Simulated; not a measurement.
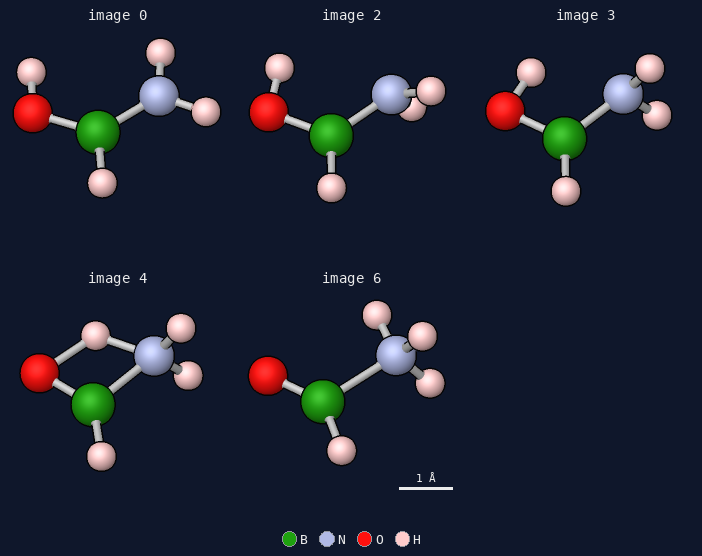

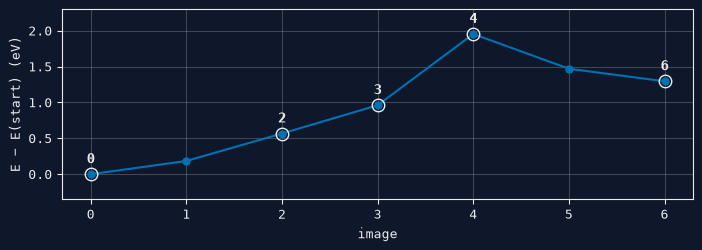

A search for the minimum-energy path of BNH4O by the nudged elastic band. Images are numbered from 0 (start) to 6 (end). A ball-and-stick model, seen at a tilt.

Method: RKS PBE0-D4/def2-SVP.

Input file:
```yaml
crystal:
  periodic: [false, false, false]
  atoms:
    - {symbol: B, position_ang: [-0.599338, 0.050451, 0.033308]}
    - {symbol: N, position_ang: [0.625662, -0.443064, 0.509216]}
    - {symbol: O, position_ang: [-0.722442, 0.854531, -1.066321]}
    - {symbol: H, position_ang: [0.107645, 1.063733, -1.500744]}
    - {symbol: H, position_ang: [-1.608607, -0.237418, 0.609253]}
    - {symbol: H, position_ang: [1.522852, -0.256403, 0.094508]}
    - {symbol: H, position_ang: [0.674127, -1.031829, 1.320781]}
basis:
  gaussian: {orbitals: def2-SVP}
hamiltonian: {xc: pbe0, dispersion: d4}
neb:
  images: 5
  climbing: true
  max_iterations: 40
  initial_path: idpp
  final_atoms:
    - {symbol: B, position_ang: [-0.974813, 0.083996, -0.250115]}
    - {symbol: N, position_ang: [0.680817, -0.076622, 0.189419]}
    - {symbol: O, position_ang: [-1.185249, 1.012196, -1.051238]}
    - {symbol: H, position_ang: [1.137029, 0.665470, -0.335419]}
    - {symbol: H, position_ang: [-1.585643, -0.772491, 0.339521]}
    - {symbol: H, position_ang: [1.080710, -0.972744, -0.074755]}
    - {symbol: H, position_ang: [0.847049, 0.060196, 1.182589]}
```

Command:
```bash
dft run in.yaml --threads 2 --pin off --events-out ev --progress --plain --max-ram 4352MiB
```

### Read off the barrier and say what moves.

A hydrogen atom shifts from one atom to another. Breaking: H–O (0.96 → 2.45 Å). Forming: H–N (2.56 → 1.02 Å). The energy climbs by 1.95 eV to image 4 and then falls by 0.66 eV, so the end point sits at +1.30 eV. The band converged in 13 iterations. The largest component of the band force went from 4.6 to 0.044 eV/Å. The climbing image converged on the top of the path. Its curvatures weren't checked. The largest force component is 0.27 eV/Å at the start and 0.32 eV/Å at the end; unless such forces sit on atoms held in place, that end is no minimum, and the barrier measured from it can be far off.

The run took 57 s on 2 threads of Arm Neoverse V2 (shared host).
